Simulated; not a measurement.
## Geometry relaxation of BH4Cl

The run: geometry relaxation of BH4Cl. Method and program: RKS BLYP-D4/def2-SVP.

The input holds or restrains some coordinates. It belongs to a series of runs on one base structure; here: pulled along the bonds that form and break, towards end B.

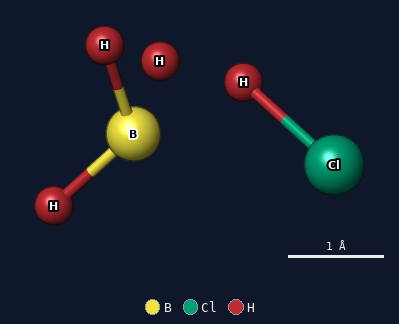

The structure as given in the input (ball-and-stick view, seen at a tilt).

### The input
```yaml
crystal:
  periodic: [false, false, false]
  atoms:
    - { symbol: B, position_ang: [0.0, 0.0, 0.0] }
    - { symbol: Cl, position_ang: [0.0, 0.0, 2.21] }
    - { symbol: H, position_ang: [1.0305, 0.0, -0.595] }
    - { symbol: H, position_ang: [-1.0305, 0.0, -0.595] }
    - { symbol: H, position_ang: [0.0623, -1.4126, 0.4698] }
    - { symbol: H, position_ang: [0.0555, -1.258, 1.3665] }
basis:
  gaussian: { orbitals: def2-SVP }
hamiltonian:
  xc: blyp
  dispersion: d4
relax:
  f_tol: 0.15
  max_steps: 25
  restrain:
    - { distance: [0, 4], at: 1.19, k: 30.0 }
    - { distance: [5, 1], at: 1.37, k: 30.0 }
    - { distance: [0, 1], at: 3.06, k: 30.0 }
    - { distance: [5, 4], at: 1.86, k: 30.0 }
```

Command:
```bash
dft run input.yaml --threads 1 --pin off --max-ram 2048MiB --backend cpu --events-out ev --progress --plain --runs-dir out
```

### Log
```
The last accepted step is kept in [file] (removed where the run ends without a failure and the disk answers)
Engine: dft, aarch64-unknown-linux-gnu
Functional definition: BLYP
  parameter beta = 0.0042
  parameter a = 0.04918
  parameter b = 0.132
  parameter c = 0.2533
  parameter d = 0.349
  exchange = b88_x(beta = beta)
  correlation = lyp_c(a = a, b = b, c = c, d = d)
581 factors; their error is unknown
mean field evaluation 1: about -13253.9902 eV, gradient 2.3e1 eV
mean field evaluation 2: about -13251.4036 eV, gradient 3.5e1 eV
mean field evaluation 4: about -13256.2034 eV, gradient 1.3e0 eV
mean field evaluation 8: about -13256.1880 eV, gradient 1.8e-2 eV
mean field -13256.18798550 eV, -487.1559231003 hartree, gradient 3.7e-5 eV, S^2 0.000000; 0 other end points of the search recorded, 0 dependent functions left out
the calculation of the forces begins
reference -13256.18824511 eV, -487.1559326407 hartree; 13, 13 occupied and 39, 39 virtual orbitals, 581 factors
relax step   1: F+E_penalty+E_count = -13256.34905569 eV  Δ(F+E_penalty+E_count) = +0.000e0 eV  max|allowed force component| = 2.965e0 eV/Å  E_restraint = 26.04419912 eV  max|allowed force component, restraints' pulls added| = 3.314e1 eV/Å  Δτ_max = 0.0000 Å  (24 SCF iters, accepted)
  distance B 0 - H 4 = 1.4900 Å
  distance H 5 - Cl 1 = 1.5156 Å
  distance B 0 - Cl 1 = 2.2100 Å
  distance H 5 - H 4 = 0.9100 Å
these checks for a lower state are left out or cut short: starts, cluster_reference, orbital_swaps, neighbouring_geometries, increment
581 factors; their error is unknown
mean field evaluation 16: about -13256.5762 eV, gradient 9.7e-1 eV
mean field -13256.55463135 eV, -487.1693970868 hartree, gradient 1.1e-5 eV, S^2 0.000000; 0 other end points of the search recorded, 0 dependent functions left out
the calculation of the forces begins
reference -13256.55489883 eV, -487.1694069165 hartree; 13, 13 occupied and 39, 39 virtual orbitals, 581 factors
relax step   2: F+E_penalty+E_count = -13256.70528404 eV  Δ(F+E_penalty+E_count) = -3.562e-1 eV  max|allowed force component| = 3.758e0 eV/Å  E_restraint = 10.71778709 eV  max|allowed force component, restraints' pulls added| = 1.952e1 eV/Å  Δτ_max = 0.1950 Å  (33 SCF iters, accepted)
  distance B 0 - H 4 = 1.3735 Å
  distance H 5 - Cl 1 = 1.4777 Å
  distance B 0 - Cl 1 = 2.4975 Å
  distance H 5 - H 4 = 1.2660 Å
these checks for a lower state are left out or cut short: starts, cluster_reference, orbital_swaps, neighbouring_geometries, increment
581 factors; their error is unknown
mean field -13257.08662803 eV, -487.1889476041 hartree, gradient 1.1e-5 eV, S^2 0.000000; 0 other end points of the search recorded, 0 dependent functions left out
the calculation of the forces begins
reference -13257.08690536 eV, -487.1889577956 hartree; 13, 13 occupied and 39, 39 virtual orbitals, 581 factors
relax step   3: F+E_penalty+E_count = -13257.22582297 eV  Δ(F+E_penalty+E_count) = -5.205e-1 eV  max|allowed force component| = 2.381e0 eV/Å  E_restraint = 2.01173286 eV  max|allowed force component, restraints' pulls added| = 8.314e0 eV/Å  Δτ_max = 0.1948 Å  (31 SCF iters, accepted)
  distance B 0 - H 4 = 1.2258 Å
  distance H 5 - Cl 1 = 1.3874 Å
  distance B 0 - Cl 1 = 2.7920 Å
  distance H 5 - H 4 = 1.6136 Å
these checks for a lower state are left out or cut short: starts, cluster_reference, orbital_swaps, neighbouring_geometries, increment
581 factors; their error is unknown
mean field evaluation 32: about -13257.3987 eV, gradient 2.0e-1 eV
mean field -13257.37807593 eV, -487.1996581167 hartree, gradient 1.7e-5 eV, S^2 0.000000; 0 other end points of the search recorded, 0 dependent functions left out
the calculation of the forces begins
reference -13257.37836019 eV, -487.1996685632 hartree; 13, 13 occupied and 39, 39 virtual orbitals, 581 factors
relax step   4: F+E_penalty+E_count = -13257.50849513 eV  Δ(F+E_penalty+E_count) = -2.827e-1 eV  max|allowed force component| = 1.298e0 eV/Å  E_restraint = 0.03703807 eV  max|allowed force component, restraints' pulls added| = 1.298e0 eV/Å  Δτ_max = 0.1943 Å  (25 SCF iters, accepted)
  distance B 0 - H 4 = 1.1954 Å
  distance H 5 - Cl 1 = 1.3352 Å
  distance B 0 - Cl 1 = 3.0329 Å
  distance H 5 - H 4 = 1.8377 Å
these checks for a lower state are left out or cut short: starts, cluster_reference, orbital_swaps, neighbouring_geometries, increment
581 factors; their error is unknown
mean field -13257.46021061 eV, -487.2026765107 hartree, gradient 7.3e-6 eV, S^2 0.000000; 0 other end points of the search recorded, 0 dependent functions left out
the calculation of the forces begins
reference -13257.46049128 eV, -487.2026868250 hartree; 13, 13 occupied and 39, 39 virtual orbitals, 581 factors
relax step   5: F+E_penalty+E_count = -13257.59001087 eV  Δ(F+E_penalty+E_count) = -8.152e-2 eV  max|allowed force component| = 7.667e-1 eV/Å  E_restraint = 0.01322704 eV  max|allowed force component, restraints' pulls added| = 6.281e-1 eV/Å  Δτ_max = 0.1705 Å  (25 SCF iters, accepted)
  distance B 0 - H 4 = 1.2055 Å
  distance H 5 - Cl 1 = 1.3465 Å
  distance B 0 - Cl 1 = 3.0509 Å
  distance H 5 - H 4 = 1.8620 Å
these checks for a lower state are left out or cut short: starts, cluster_reference, orbital_swaps, neighbouring_geometries, increment
581 factors; their error is unknown
mean field -13257.44831801 eV, -487.2022394657 hartree, gradient 1.4e-5 eV, S^2 0.000000; 0 other end points of the search recorded, 0 dependent functions left out
the calculation of the forces begins
reference -13257.44860139 eV, -487.2022498797 hartree; 13, 13 occupied and 39, 39 virtual orbitals, 581 factors
relax step   6: F+E_penalty+E_count = -13257.57881442 eV  Δ(F+E_penalty+E_count) = +1.120e-2 eV  max|allowed force component| = 1.289e0 eV/Å  E_restraint = 0.00985537 eV  max|allowed force component, restraints' pulls added| = 1.249e0 eV/Å  Δτ_max = 0.1929 Å  (25 SCF iters, rejected (line search))
  distance B 0 - H 4 = 1.2133 Å
  distance H 5 - Cl 1 = 1.3698 Å
  distance B 0 - Cl 1 = 3.0515 Å
  distance H 5 - H 4 = 1.8663 Å
these checks for a lower state are left out or cut short: starts, cluster_reference, orbital_swaps, neighbouring_geometries, increment
581 factors; their error is unknown
mean field -13257.50433833 eV, -487.2042981744 hartree, gradient 2.4e-5 eV, S^2 0.000000; 0 other end points of the search recorded, 0 dependent functions left out
the calculation of the forces begins
reference -13257.50462050 eV, -487.2043085440 hartree; 13, 13 occupied and 39, 39 virtual orbitals, 581 factors
relax step   7: F+E_penalty+E_count = -13257.63357042 eV  Δ(F+E_penalty+E_count) = -4.356e-2 eV  max|allowed force component| = 7.225e-1 eV/Å  E_restraint = 0.01110804 eV  max|allowed force component, restraints' pulls added| = 1.395e-1 eV/Å  Δτ_max = 0.0941 Å  (25 SCF iters, accepted)
  distance B 0 - H 4 = 1.2017 Å
  distance H 5 - Cl 1 = 1.3460 Å
  distance B 0 - Cl 1 = 3.0550 Å
  distance H 5 - H 4 = 1.8611 Å
581 factors; their error is unknown
mean field evaluation 64: about -13257.5216 eV, gradient 1.0e0 eV
```

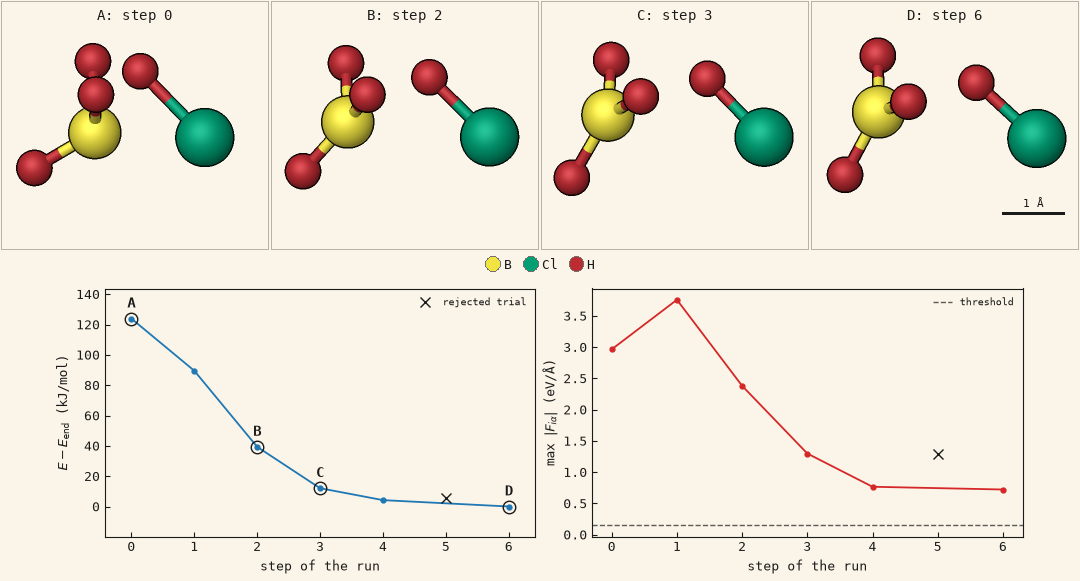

Frames of the restrained relaxation (ball-and-stick view, seen at a tilt) above the curves, on which the letters mark them (the first geometry is step 0 here and step 1 in the log).

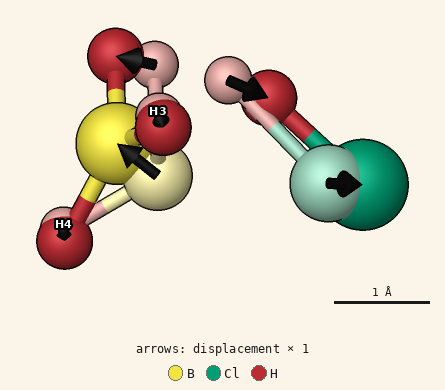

Start (faint) and end (solid) with the displacements as black arrows, at true length (ball-and-stick view, seen at a tilt). The two geometries are laid on each other by the best rigid fit. B1 moves most after the best rigid fit: 0.55 Å. Largest moves by element: B 0.55 Å, H 0.50 Å, Cl 0.43 Å. Among the contacts that change: B1–H5 1.490 → 1.202 Å, Cl2–H6 1.516 → 1.346 Å, B1–H3 1.190 → 1.208 Å. Among the angles that change: H3–B1–H5 97.0° → 118.7°, H4–B1–H5 101.2° → 118.8°, H3–B1–H4 120.0° → 122.3°. Over 6 geometry steps the energy falls by 123.9 kJ/mol. The largest force component goes from 3 to 0.72 eV/Å. The line search rejected the trial step at point 5 (counted from 0) and went back. (Atoms are counted from 1 in the order of the input.)

```
mean field -13257.50433833 eV, -487.2042981744 hartree, gradient 2.4e-5 eV, S^2 0.000000; 1 other end points of the search recorded, 0 dependent functions left out
the calculation of the forces begins
reference -13257.50462050 eV, -487.2043085440 hartree; 13, 13 occupied and 39, 39 virtual orbitals, 581 factors
Total energy: -13257.63385259 eV, -487.2090577358 hartree
Atom 0 at     0.016298    -0.378347    -0.384211 Å, force     0.004884     0.328253    -0.021119 eV/Å
Atom 1 at     0.011455    -0.018122     2.649492 Å, force     0.020398    -0.722532    -0.710851 eV/Å
Atom 2 at     1.063356     0.175459    -0.619308 Å, force    -0.013813     0.031081     0.001733 eV/Å
Atom 3 at    -1.051052     0.138235    -0.610223 Å, force     0.003542     0.031210    -0.001606 eV/Å
Atom 4 at     0.039063    -1.514587     0.006277 Å, force     0.004384    -0.363037     0.125937 eV/Å
Atom 5 at     0.038681    -1.073237     1.814273 Å, force    -0.019394     0.695025     0.605905 eV/Å
Dipole moment:     0.004551    -0.184439    -0.060234 e Å
```

### Trajectory as extended XYZ (Å, eV, eV/Å), 7 frames, from step=1 to step=7
```
6
Properties=species:S:1:pos:R:3:forces:R:3 step=1 energy=-13256.34906
B     0.0000    0.0000    0.0000    0.1449  -2.9651   1.0106
Cl    0.0000    0.0000    2.2100   -0.0585   2.1966   0.7793
H     1.0305    0.0000   -0.5950    0.6931   0.7340   0.4683
H    -1.0305    0.0000   -0.5950   -0.6899   0.5827   0.4998
H     0.0623   -1.4126    0.4698   -0.0590  -0.5468  -2.2165
H     0.0555   -1.2580    1.3665   -0.0306  -0.0015  -0.5416
6
Properties=species:S:1:pos:R:3:forces:R:3 step=2 energy=-13256.70528
B     0.0027   -0.0823   -0.1189    0.1032  -3.7579   0.9413
Cl    0.0004    0.0012    2.3772    0.0468  -0.4452  -0.7218
H     1.0504    0.0077   -0.6027    1.2661   1.1519  -0.0117
H    -1.0492    0.0059   -0.6018   -1.1819   0.9625   0.0861
H     0.0606   -1.3968    0.2755   -0.1535   0.7715  -0.3278
H     0.0529   -1.2064    1.5271   -0.0807   1.3172   0.0339
6
Properties=species:S:1:pos:R:3:forces:R:3 step=3 energy=-13257.22582
B     0.0055   -0.2001   -0.2698    0.0303  -2.3812   0.3404
Cl    0.0019   -0.0220    2.5166    0.0557  -0.9964  -0.8684
H     1.0819    0.0367   -0.6115    1.0998   1.3077  -0.2805
H    -1.0782    0.0307   -0.6079   -0.9876   1.1018  -0.1722
H     0.0560   -1.3630    0.1146   -0.1336  -0.2606   0.2977
H     0.0506   -1.1529    1.7144   -0.0646   1.2287   0.6829
6
Properties=species:S:1:pos:R:3:forces:R:3 step=4 energy=-13257.50850
B     0.0050   -0.3305   -0.4138    0.2714   0.6015   0.0810
Cl    0.0028   -0.0235    2.6034    0.0291  -0.5609  -0.4639
H     1.1634    0.1352   -0.6274   -1.2983  -0.0085  -0.0418
H    -1.1505    0.1133   -0.6171    1.0987  -0.0004  -0.0554
H     0.0459   -1.4319    0.0489   -0.0698  -0.6443   0.0755
H     0.0512   -1.1331    1.8622   -0.0312   0.6126   0.4045
6
Properties=species:S:1:pos:R:3:forces:R:3 step=5 energy=-13257.59001
B     0.0106   -0.3690   -0.3732    0.1431   0.2797  -0.0828
Cl    0.0066   -0.0168    2.6573    0.0267  -0.6503  -0.7667
H     1.1145    0.1388   -0.5714   -0.6281   0.0802  -0.0024
H    -1.1015    0.1117   -0.5617    0.5293   0.0747  -0.0082
H     0.0449   -1.5274   -0.0414   -0.0462  -0.3388   0.2173
H     0.0427   -1.0079    1.7467   -0.0248   0.5545   0.6429
6
Properties=species:S:1:pos:R:3:forces:R:3 step=6 energy=-13257.57881 accepted=F
B     0.0163   -0.3760   -0.4350   -0.0127  -0.0087   0.8577
Cl    0.0115    0.0108    2.5918    0.0324  -1.2501  -0.8371
H     1.0533    0.1901   -0.6089    0.2698   0.1092  -0.2763
H    -1.0425    0.1525   -0.6008   -0.2586   0.0878  -0.2727
H     0.0389   -1.4935    0.0370    0.0019  -0.2268  -0.2490
H     0.0403   -1.1544    1.8722   -0.0328   1.2886   0.7775
6
Properties=species:S:1:pos:R:3:forces:R:3 step=7 energy=-13257.63357
B     0.0163   -0.3783   -0.3842    0.0049   0.3283  -0.0211
Cl    0.0115   -0.0181    2.6495    0.0204  -0.7225  -0.7109
H     1.0634    0.1755   -0.6193   -0.0138   0.0311   0.0017
H    -1.0511    0.1382   -0.6102    0.0035   0.0312  -0.0016
H     0.0391   -1.5146    0.0063    0.0044  -0.3630   0.1259
H     0.0387   -1.0732    1.8143   -0.0194   0.6950   0.6059
```

### Key numbers

| quantity | value |
| --- | --- |
| outcome | converged under the restraints of the input |
| total energy | −13257.6339 eV |
| mean-field energy | −13257.5046 eV |
| largest force (length of the vector) at the end, held atoms and coordinates included | 1.014 eV/Å |
| hardware | 1 thread of Arm Neoverse V2, 24 GiB of memory available, shared host |
| wall time | 6.8 s |
| peak memory | 0.1 GiB |
